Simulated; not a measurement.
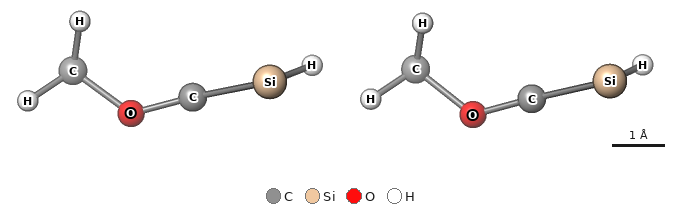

Two geometries of C$_{2}$H$_{3}$OSi (charge −1), drawn at one scale. One is the start of a relaxation, the other its converged end. Style: ball-and-stick. Shown face on.

The calculation used an electronic-structure code, RKS PBE0-D4/def2-TZVPD. Settings: force threshold 0.005 eV/Å; at most 200 steps.

**Which of the two is the end point?**

The right one is the relaxed one. Over 9 accepted moves (12 points after the start) the energy falls by 5.81 kJ/mol. The largest force component goes from 1.3 to 0.0021 eV/Å. The line search rejected the trial steps at points 3, 6, 11 of the run, counted from 0. The atom that moves furthest after the best rigid fit is an H atom (0.20 Å). Largest moves by element: H 0.20 Å, C 0.12 Å, O 0.05 Å, Si 0.02 Å. Near-neighbour distances that change, for instance: C–O 1.262 → 1.229 Å, C–O 1.423 → 1.454 Å, H–Si 1.556 → 1.534 Å, C–Si 1.743 → 1.722 Å. Bond angles that change, for instance: Si–C–O 162.2° → 170.4°, C–Si–H 95.3° → 91.5°, O–C–H 109.0° → 106.4°. Cost: 53 s on 2 threads of Arm Neoverse V2, on a shared host.
